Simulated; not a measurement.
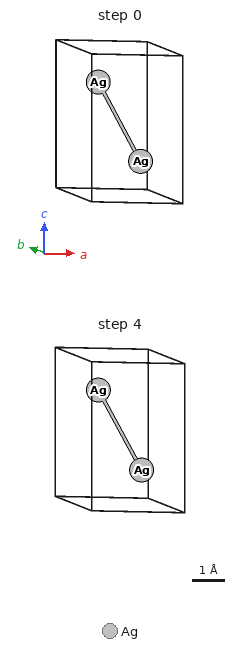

The structure of solid Ag (built on the hcp type) (coarse preliminary run) before (top) and after (bottom) a relaxation, at one scale.

Style: ball-and-stick. Shown: the cell of the calculation, slightly off an axis.

Theory: DFT PBE, scalar-relativistic, plane waves, PAW.

Input
```yaml
crystal:
  lattice:
    - [2.8918669462, 0.0, 0.0]
    - [-1.4459334731, 2.5044302398, 0.0]
    - [0.0, 0.0, 4.7233826788]
  atoms:
    - { symbol: Ag, position: [0.3333333333, 0.6666666667, 0.75] }
    - { symbol: Ag, position: [0.6666666667, 0.3333333333, 0.25] }
basis:
  ecutwfc: 420
  ecutrho_ratio: 4
kpoints:
  mp_grid: { grid: [8, 8, 4] }
hamiltonian:
  xc: pbe
scf:
  occupations: { method: gaussian, width: 0.05 }
output:
  forces: true
  stress: true
  eigenvalues: true
relax:
  f_tol: 0.03
  max_steps: 60
  cell: { stress_tol: 0.3 }
```

> Summarise the run.

Over 3 accepted moves (4 points after the start) the energy falls by 13.1 meV per atom. All forces vanish by symmetry, so only the cell relaxes. Pressure: 5.03 GPa at the start and −0.02 GPa at the end. The SCF was repeated once at an unchanged geometry on a basis and grid sized afresh for the cell, which shifted the energy by 0.3 meV per atom at most. The atoms keep their places relative to the cell (all moves are under 0.005 Å). Cell: a = b 2.892 → 2.953 Å (+2.1 %), c 4.723 → 4.759 Å (+0.8 %). Volume +5.1 %. Some distances before and after: Ag1–Ag1 2.892 → 2.953 Å, Ag1–Ag2 2.892 → 2.927 Å. The space group stays P6_3/mmc (No. 194).

The PBE cell relaxation behind this (2 atoms in its input) needed 3.3 s (wall time) on 2 threads (processor not recorded). The program was a development build.
